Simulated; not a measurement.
# The band structure of 1T-MnSeTe monolayer by spin

1T-MnSeTe monolayer; a = 3.617 Å in the plane. A PBE calculation by the program (a plane-wave cutoff of 420 eV and 18 × 18 × 1 k-points). The cell of 3 atoms carries a moment of 3.01 μB. Zero is the Fermi level, the same for both spins.

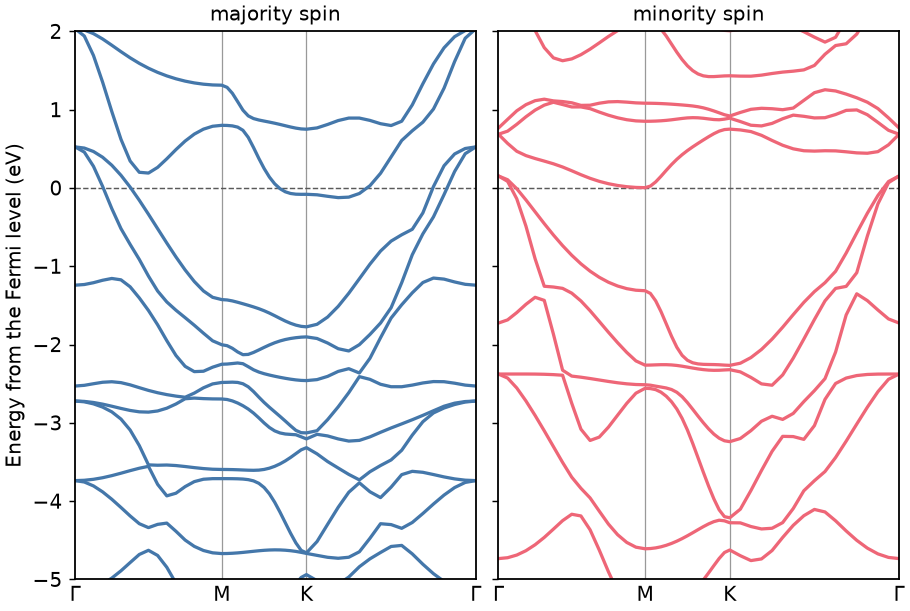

Three majority bands cross the Fermi level. Two minority bands cross the Fermi level. The bands are those of this one magnetic state; whether another order of the moments lies lower isn't tested here. Spin–orbit coupling is left out.

Cost of the run (SCF, bands and DOS, PBE-D3(BJ), spin-polarised, MnTeSe, 3 atoms, k-mesh 18×18×1, cutoff 420 eV): 67 s of wall time on 2 threads of Arm Neoverse V1, shared host.
